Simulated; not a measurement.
# Bands of 1T-PtTe₂ monolayer along high-symmetry lines in an electric field

1T-PtTe₂ monolayer, a = 3.973 Å in the plane. Calculated with the PBE functional (a plane-wave cutoff of 420 eV and 12 × 12 × 1 k-points). The field stands at right angles to the layer. Each panel has its zero at its own valence-band top.

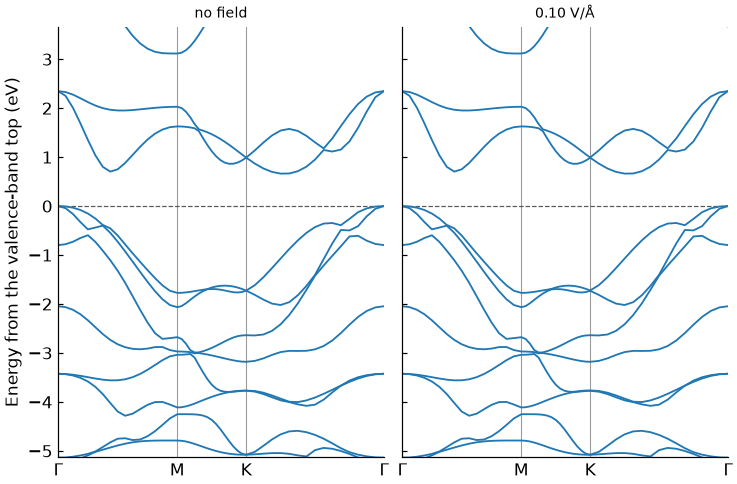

```
   field  gap on the path (eV)  smallest vertical gap (eV)  valence top                               conduction bottom
no field                  0.66                        1.16            Γ  between K and Γ (about 25 % of the way from K)
0.10 V/Å                  0.66                        1.16            Γ  between K and Γ (about 25 % of the way from K)
```

The gap on this path changes by less than 0.01 eV. Spin–orbit coupling is left out.

Wall times of the underlying runs (PBE-D3(BJ), Te2Pt, 3 atoms, k-mesh 12×12×1, cutoff 420 eV), all on 2 threads of Arm Neoverse V1, shared host:

| run | wall time |
| --- | --- |
| SCF, bands and DOS | 19 s |
| SCF and bands | 18 s |
